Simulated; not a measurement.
**C2H7ClSi···CH4: density, localisation and related maps**

The calculation's input:

```
crystal:
  periodic: [false, false, false]
  atoms:
    - {symbol: Si, position_ang: [-0.190791, 0.200391, -1.662546]}
    - {symbol: C, position_ang: [-0.333261, 0.332865, 2.638076]}
    - {symbol: C, position_ang: [-0.804100, -1.390707, -0.922855]}
    - {symbol: C, position_ang: [1.526469, 0.639418, -1.101871]}
    - {symbol: H, position_ang: [-0.256274, 0.145269, -3.145971]}
    - {symbol: H, position_ang: [-0.674835, 0.984280, 1.834020]}
    - {symbol: Cl, position_ang: [-1.472338, 1.725367, -1.089953]}
    - {symbol: H, position_ang: [-0.165873, 0.923313, 3.538463]}
    - {symbol: H, position_ang: [-1.091339, -0.424266, 2.838729]}
    - {symbol: H, position_ang: [0.598508, -0.154585, 2.349715]}
    - {symbol: H, position_ang: [-0.795913, -1.338637, 0.167983]}
    - {symbol: H, position_ang: [-1.823961, -1.603373, -1.249339]}
    - {symbol: H, position_ang: [-0.164652, -2.222096, -1.233206]}
    - {symbol: H, position_ang: [2.234208, -0.136101, -1.408539]}
    - {symbol: H, position_ang: [1.847331, 1.587233, -1.538491]}
    - {symbol: H, position_ang: [1.566821, 0.731628, -0.014317]}
basis:
  gaussian: {orbitals: def2-TZVPP}
hamiltonian: {xc: pbe0, dispersion: d4}
output: {orbitals: {seedname: orbitals}}
```

Run with:

```sh
dft run in.yaml --threads 8 --pin off --events-out ev --progress --plain --max-ram 19148MiB
```

The product side of a reaction path; geometry: PBE0-D4/def2-TZVP.

Computed with an electronic-structure code, RKS PBE0-D4/def2-TZVPP.

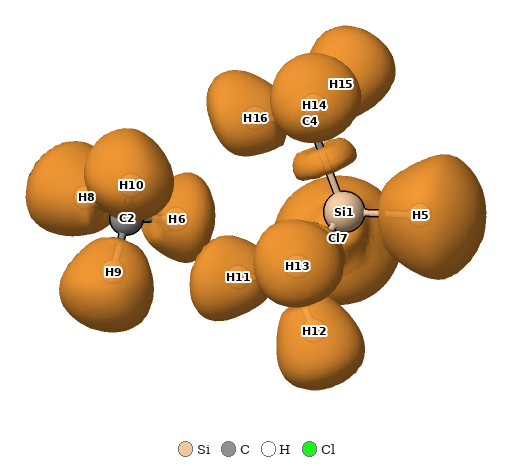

Figure 1. Isosurface of the electron localisation function at 0.8 (orange), seen at a tilt. Core shells and regions of very low density are left out.

Question: Identify the bonds, lone pairs and shells in this picture.

Answer: The surface consists of two regions between bonded C–Si atoms (shared pairs), eleven regions around hydrogen nuclei and one region on Cl in which the atom's valence shell and bonds are merged. Profiles from the grid: C2···H11 (3.02 Å): the ELF dips to about 0 between them: a weak contact between the two molecules. C–Si (1.86 Å): the ELF peaks at about 0.95 between the atoms; a covalent bond.

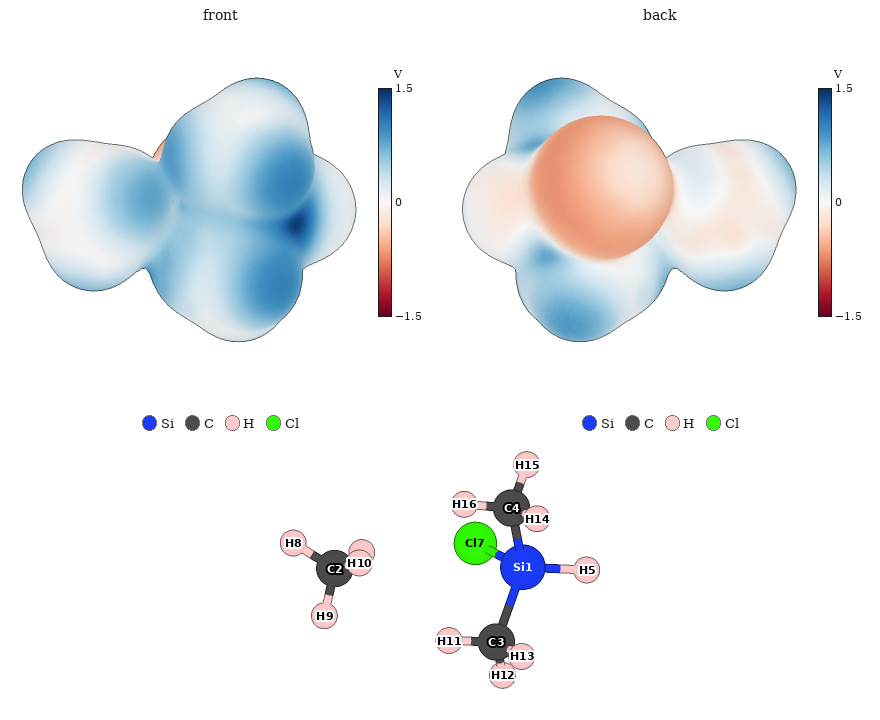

Figure 2. The molecular electrostatic potential painted on the density surface at 0.002 e/bohr³, seen from the front and from behind; red is negative and blue positive. The bare structure is drawn below in the same view.

Question: Describe the electrostatic potential map.

Answer: The most negative region (about −0.7 V, or −16 kcal/mol for a unit charge) lies over Cl7, the most positive (about +1.2 V, or +28 kcal/mol for a unit charge) over Si1.

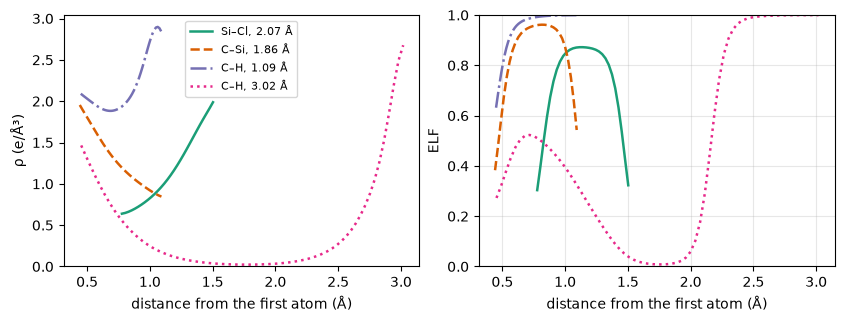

Figure 3. Total electron density and electron localisation function along straight lines between neighbouring atoms. The curves leave out the atomic cores.

Question: What can be read from the curves?

Answer: Si–Cl (2.07 Å): the density is about 0.88 e/Å³ at the midpoint; the ELF peaks at about 0.85 between the atoms (a polar covalent bond).
C–Si (1.86 Å): ρ is about 1 e/Å³ halfway; the ELF peaks at about 0.95 between the atoms: a shared electron pair.
C–H (1.09 Å): ρ at the midpoint is about 2 e/Å³; the ELF climbs to about 1 towards the hydrogen, as it does in any bond to H: an ordinary covalent bond to hydrogen.
C2···H11 (3.02 Å): the density falls to about 0.02 e/Å³ on the way; the ELF dips to about 0 between them; a non-bonded, intermolecular contact.

Time and hardware: the PBE0-D4/def2-TZVPP run behind this (16 atoms in its input) needed 9.5 s of wall time on 8 threads of Intel Xeon at 2.5 GHz. The host was shared, and the program was a development build.
